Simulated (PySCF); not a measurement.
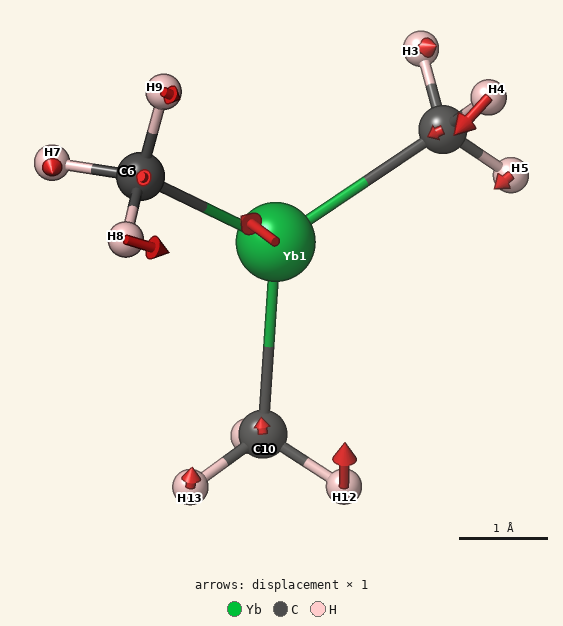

This is a relaxation of C₃H₉Yb. The starting structure is drawn; red arrows show the displacements, at their true length. The two geometries are superimposed by the best rigid fit.

The picture is a ball-and-stick view, seen at a tilt.

The start is a saddle point found before, displaced along its imaginary mode.

Theory: PySCF, RKS r2SCAN, Yb lcecp-1-SVP with ECP59, C def2-SVP, H def2-SVP; non-relativistic Hamiltonian with scalar-relativistic core potentials; density fitting. Set-up: symmetry kept (C3).

What did the optimiser do to the structure, and how much energy did it gain?

The Yb atom moves most after the best rigid fit: 0.78 Å. By element the largest moves are Yb 0.78 Å, H 0.62 Å, C 0.20 Å. Some distances before and after: C–Yb 2.354 → 2.321 Å, C–H 1.116 → 1.110 Å. Bond angles that change, for instance: C–Yb–C 119.6° → 107.2°, Yb–C–H 113.8° → 108.0°, Yb–C–H 111.7° → 116.5°. The energy falls by 2.26 kcal/mol in 22 geometry steps. The largest force component goes from 0.27 to 0.019 eV/Å.

Run time: the PySCF run behind this (13 atoms in its input) took 4 min of wall time on 2 threads of Arm Neoverse V1. The host was shared with other jobs, which can slow a run.
